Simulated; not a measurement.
# A ladder of settings on random alloy of the zinc-blende AlAs-InAs line, x = 0.125 (64 atoms), part 3 of 3

Aim: see how far forces, energy, pressure and gap of random alloy of the zinc-blende AlAs-InAs line, x = 0.125 (64 atoms) move when the settings change, and what each change costs. A setting counts as converged where the r.m.s. difference of forces stays under 1 % of the r.m.s. force.

Kohn-Sham DFT, PBE, PAW (set soft_2), plane waves.

The cell: 28 Al, 32 As and 4 In. The host structure and its lattice constant were typed by rule, without a check against the phase diagram. Sampling is at Γ alone, for a cell whose shortest periodic width is 12 Å.

So far, gap on the k-mesh (eV): step 9 (the reference in detail) 1.37.

### 10. Local order

Bonds and neighbours are counted at the geometry of the runs.

Density 3.87 g/cm³, 24.23 Å³ an atom.

Pair distribution functions g(r), in bins of 0.2 Å:

```
r (Å)  total  As-As  As-Al  As-In  Al-Al  Al-In  In-In
 2.40   2.85   0.00   5.75   5.50   0.00   0.00   0.00
 2.60   3.29   0.00   6.55   6.80   0.00   0.00   0.00
 2.80   0.00   0.00   0.00   0.00   0.00   0.00   0.00
 3.00   0.00   0.00   0.00   0.00   0.00   0.00   0.00
 3.20   0.00   0.00   0.00   0.00   0.00   0.00   0.00
 3.40   0.00   0.00   0.00   0.00   0.00   0.00   0.00
 3.60   0.00   0.00   0.00   0.00   0.00   0.00   0.00
 3.80   0.00   0.00   0.00   0.00   0.00   0.00   0.00
 4.00   4.21   8.60   0.00   0.00   8.45   8.00   4.64
 4.20   2.69   5.25   0.00   0.00   5.25   6.45   4.54
 4.40   0.00   0.00   0.00   0.00   0.00   0.00   0.00
 4.60   0.00   0.00   0.00   0.00   0.00   0.00   0.00
 4.80   5.03   0.00  10.08  10.04   0.00   0.00   0.00
 5.00   0.00   0.00   0.00   0.00   0.00   0.00   0.00
 5.20   0.00   0.00   0.00   0.00   0.00   0.00   0.00
 5.40   0.00   0.00   0.00   0.00   0.00   0.00   0.00
 5.60   0.01   0.04   0.00   0.00   0.00   0.00   0.00
 5.80   1.72   3.42   0.00   0.00   3.48   3.29   4.59
 6.00   0.00   0.00   0.00   0.00   0.00   0.00   0.00
 6.20   1.17   0.00   2.33   2.33   0.00   0.00   0.00
 6.40   1.75   0.00   3.49   3.49   0.00   0.00   0.00
 6.60   0.00   0.00   0.00   0.00   0.00   0.00   0.00
 6.80   0.00   0.00   0.00   0.00   0.00   0.00   0.00
 7.00   3.20   6.20   0.00   0.00   6.60   6.70   6.15
 7.20   1.41   3.02   0.00   0.00   2.63   2.50   3.04
 7.40   0.64   0.00   1.25   1.47   0.00   0.00   0.00
 7.60   2.09   0.00   4.21   4.00   0.00   0.00   0.00
 7.80   0.00   0.00   0.00   0.00   0.00   0.00   0.00
```

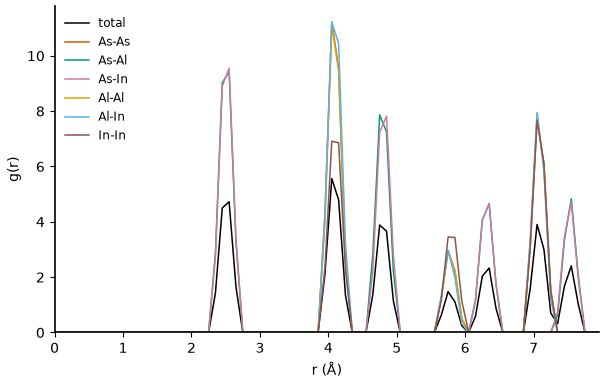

Pair distribution functions, lightly smoothed.

Bonds by pair of elements; cutoffs follow the first minimum of g(r), held within bounds set by covalent radii, and pairs that aren't listed don't count as bonded:

```
pair A-B  cutoff (Å)  bonds  mean length (Å)  spread (Å)  shortest (Å)  B about A  A about B
   As-Al        2.98    112             2.51       0.027          2.41        3.5          4
   As-In        3.05     16             2.51       0.022          2.46        0.5          4
```

How many atoms have how many bonded neighbours:

```
element  mean   4
     Al     4  28
     As     4  32
     In     4   4
```

Rings of the network by King's shortest-path rule, up to 12 atoms, one path for each pair of neighbours; H, halogens, alkali and alkaline-earth atoms are left out, and the last column divides by all other atoms, bonded or not:

| ring size (atoms) | rings | per network atom |
| --- | --- | --- |
| 6 | 126 | 1.97 |

For some of the pairs, g(r) has its first main peak near 4.09 Å (As-As), 2.50 Å (As-Al), 2.50 Å (As-In), 4.09 Å (Al-Al) and 4.09 Å (Al-In). Counting bonds as in the table, all Al atoms have 4, all As atoms have 4 and all In atoms have 4 bonded neighbours. All rings counted have 6 atoms.

Local excerpt of 8 atoms (numbers count through the whole input) about As16, which bears the longest force; x, y, z are measured from there.

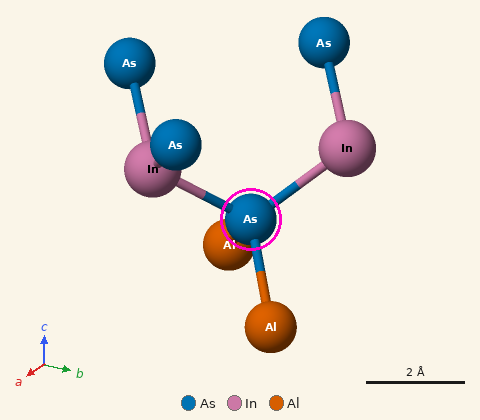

The atoms of the table, within 4.1 Å (arrows a, b, c point along x, y, z); some may hide others; the central atom is ringed.

| atom | x | y | z | distance (Å) | bonds | Löwdin charge (e) | Fx | Fy | Fz (eV/Å) |
| --- | --- | --- | --- | --- | --- | --- | --- | --- | --- |
| As16 | 0.00 | 0.00 | 0.00 | 0.00 | 4 | -0.32 | 0.32 | -0.12 | -2.30 |
| In29 | -1.43 | 1.45 | 1.39 | 2.46 | 4 | 0.33 | -0.31 | 0.26 | 0.47 |
| In43 | 1.49 | -1.44 | 1.38 | 2.49 | 4 | 0.33 | -0.06 | -0.26 | 0.10 |
| Al15 | -1.45 | -1.42 | -1.49 | 2.51 | 4 | 0.40 | -0.02 | -0.16 | -0.04 |
| Al57 | 1.50 | 1.41 | -1.50 | 2.55 | 4 | 0.41 | -0.37 | 0.40 | 0.24 |
| As14 | 0.03 | -2.90 | 2.83 | 4.06 | 4 | -0.34 | -0.85 | -0.66 | 0.89 |
| As12 | -2.90 | -0.02 | 2.85 | 4.07 | 4 | -0.34 | -0.71 | -0.65 | 0.71 |
| As44 | 2.92 | -0.01 | 2.84 | 4.08 | 4 | -0.34 | 0.73 | 0.85 | 1.07 |

The column of bonds counts only the pairs As-Al within 2.98 Å, As-In within 3.05 Å; other neighbours, such as metal atoms beside each other in a compound, aren't counted, and periodic images can show an atom twice.

### 11. Results

| Quantity | Value |
| --- | --- |
| free energy per atom | -3013.4517 eV/atom |
| density | 3.868 g/cm³ |
| pressure | 0.415 GPa |
| r.m.s. force component | 0.4613 eV/Å |
| gap (highest filled to lowest empty level) | 1.366 eV |
| wall time of the 6 DFT runs | 10 min |

What this shows: No finished run tests a higher cutoff or a denser k-mesh on its own, so convergence there is open. Of the numerical variants, support functions high (0.020 %) and support functions medium (0.056 %) stay within 1 % of the reference; cutoff 200 eV (6.9 %) lies over 1 %. Scf.occupations.method = "cold" had no effect here: forces stay within 0.002 meV/Å and the energy within 0.002 meV/atom. The change to dispersion D3(BJ) moves the forces by 1.0 meV/Å r.m.s. (0.22 %). At 64 atoms the fastest of the runs at a preset level, support functions medium, takes roughly 5.8 times the time of plane waves (whose run also made extra analyses, so the like-for-like ratio is larger), in 13 SCF cycles against 7. Differences between support functions and plane waves include what basis error the plane-wave run still has.

Filled and empty levels are parted by 1.37 eV at Γ alone; the mesh holds the band edges only if they fold onto it, so the gap at this level can be narrower or closed, while semilocal functionals tend to narrow gaps against experiment. Counting bonds as in the table, all Al atoms have 4, all As atoms have 4 and all In atoms have 4 bonded neighbours.

**Limits.** The geometry was built by rule, was displaced at random and isn't relaxed at this level: its force components are 0.46 eV/Å r.m.s.

Wall times in the study that this comes from, which may hold more runs than are used here (Al7InAs8, 64 atoms, k-mesh 1×1×1), all on 4 threads of Arm Neoverse V2, shared host:

| run | level | cutoff | runs | wall time |
| --- | --- | --- | --- | --- |
| SCF and DOS | PBE | 420 eV | 2 | 17 to 19 s each |
| SCF and DOS | PBE, medium-accuracy support functions | 420 eV | 1 | 99 s |
| SCF and DOS (altered settings) | PBE | 200 eV | 1 | 7.9 s |
| SCF and DOS | PBE+D3(BJ) | 420 eV | 1 | 18 s |
| SCF and DOS | PBE, high-accuracy support functions | 420 eV | 1 | 7.5 min |

[Logs are printed without paths, hosts, clocks, repeated set-up lines and the standing remarks that a program may print on its own settings, such as how far it seeks lower states.]

[Hosts, paths, dates, database ids (printed as entryN), source tags and the programs' standing remarks are cut or masked in the printed files.]
